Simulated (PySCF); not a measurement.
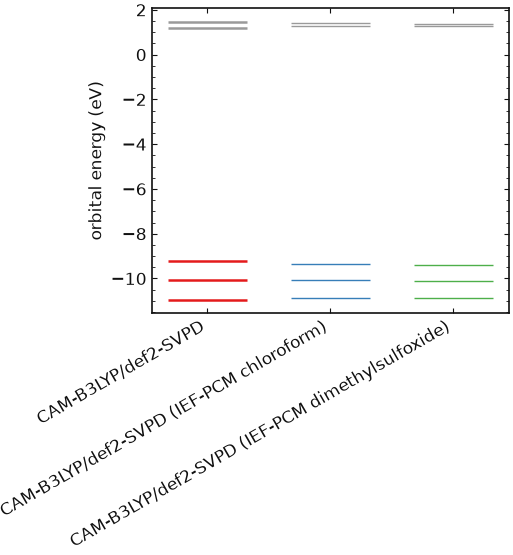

Frontier orbital energies of C₆H₁₂O₂, SMILES CC(=O)OC(C)(C)C at one geometry, PySCF 2.14.0, at a PBE0-D3(BJ)/def2-SVP geometry (no frequency check). Empty levels are grey, levels within 0.1 eV stand side by side; all columns show the same few orbitals around the gap.

Question: How do the frontier levels move from column to column?

Answer: The separation grows from 10.40 eV (CAM-B3LYP/def2-SVPD) to 10.69 eV (CAM-B3LYP/def2-SVPD (IEF-PCM dimethylsulfoxide)).

| level | HOMO (eV) | LUMO (eV) | separation (eV) |
| --- | --- | --- | --- |
| CAM-B3LYP/def2-SVPD | −9.23 | 1.17 | 10.40 |
| CAM-B3LYP/def2-SVPD (IEF-PCM chloroform) | −9.34 | 1.27 | 10.62 |
| CAM-B3LYP/def2-SVPD (IEF-PCM dimethylsulfoxide) | −9.41 | 1.28 | 10.69 |

Caveats, for all or some of the runs: empty levels above zero depend strongly on the basis; one conformer of a flexible molecule.

Time and hardware: 3 timed runs behind this (TDDFT CAM-B3LYP/def2-SVPD; inputs of 20 atoms) needed 52 to 64 s of wall time each, on one thread of Arm Neoverse V2. The hosts were shared, so the times are rough.
